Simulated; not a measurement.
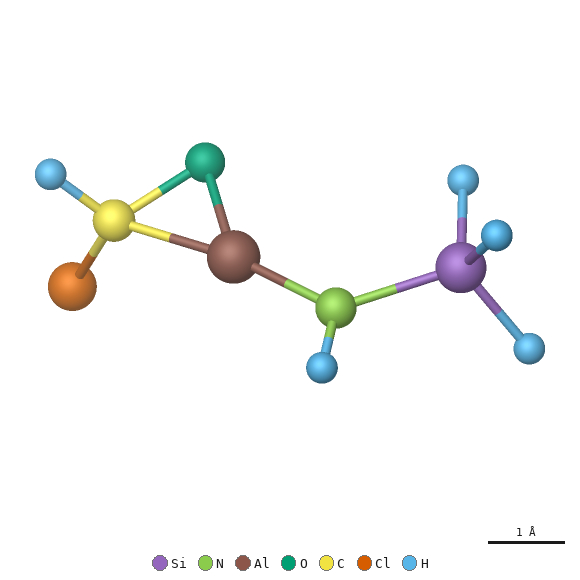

The structure as it stands in the input.

Input:

```yaml
crystal:
  periodic: [false, false, false]
  atoms:
    - {symbol: Si, position_ang: [1.125448, -1.989443, -0.215628]}
    - {symbol: N, position_ang: [1.158881, -0.276710, 0.074748]}
    - {symbol: Al, position_ang: [-0.204486, 0.830875, 0.010466]}
    - {symbol: O, position_ang: [-1.884757, 0.860548, -0.316993]}
    - {symbol: C, position_ang: [-1.492879, 2.194537, 0.081487]}
    - {symbol: Cl, position_ang: [-2.220351, 2.707029, 1.630604]}
    - {symbol: H, position_ang: [-0.282568, -2.321390, -0.549315]}
    - {symbol: H, position_ang: [2.014181, -2.366367, -1.346225]}
    - {symbol: H, position_ang: [1.553541, -2.755361, 0.984180]}
    - {symbol: H, position_ang: [2.062696, 0.107417, 0.316632]}
    - {symbol: H, position_ang: [-1.764307, 2.951969, -0.649258]}
basis:
  gaussian: {orbitals: "6-31G*"}
hamiltonian: {xc: {name: revPBE}}
md: {timestep: 1 fs, n_steps: 30, ensemble: nvt_langevin, temperature: 700, initial_velocities: maxwell_boltzmann, friction: 0.01, seed: 672}
```

Command:

```sh
dft run in.yaml --threads 4 --pin off --events-out ev --progress --plain --max-ram 10444MiB
```

Result (its end):

```
mean field -31644.41249738 eV, -1162.9107099257 hartree, gradient 1.9e-5 eV, S^2 0.000000; 1 other end points of the search recorded, 0 dependent functions left out
the calculation of the forces begins
reference -31644.41255762 eV, -1162.9107121393 hartree; 35, 35 occupied and 77, 77 virtual orbitals, 1335 factors
md step    30: t =    30.00 fs  T =   432.1 K  F+E_penalty+E_count = -31644.41249738 eV  E_kin = 0.614371 eV  (31 SCF iters)
Total energy: -31644.41255762 eV, -1162.9107121393 hartree
Atom 0 at     1.016658    -2.079347    -0.105409 Å, force     0.497944     2.227627    -0.192623 eV/Å
Atom 1 at     1.322076    -0.205221     0.085700 Å, force     0.943987    -2.138479     0.123236 eV/Å
Atom 2 at    -0.077895     0.833206     0.149142 Å, force    -1.702253     1.098616    -0.732301 eV/Å
Atom 3 at    -1.756754     0.853558    -0.626232 Å, force     0.564751     0.750258     0.828693 eV/Å
Atom 4 at    -1.478560     2.137682    -0.036626 Å, force     0.060868     1.707406    -0.527451 eV/Å
Atom 5 at    -2.389423     2.651843     1.570806 Å, force    -0.094264    -0.457798    -0.202077 eV/Å
Atom 6 at    -0.448536    -2.109282    -0.425925 Å, force     0.038660    -0.061200     0.168796 eV/Å
Atom 7 at     1.774027    -2.584645    -1.284510 Å, force     0.128441    -0.109136    -0.077727 eV/Å
Atom 8 at     1.373898    -2.882205     1.094965 Å, force    -0.015236    -0.042923     0.210418 eV/Å
Atom 9 at     2.254718     0.215035     0.312489 Å, force    -0.740627    -0.801373    -0.153849 eV/Å
Atom 10 at    -1.662382     3.140275    -0.641372 Å, force     0.317729    -2.172999     0.554885 eV/Å
Dipole moment:     1.052131    -0.529346    -0.078542 e Å
```

Self-consistency was reached.

Time and hardware: the run behind this (11 atoms in its input) took 22 s (wall time) on 4 threads of Intel Xeon 6975P-C. The host was shared with other jobs. The program was a development build.
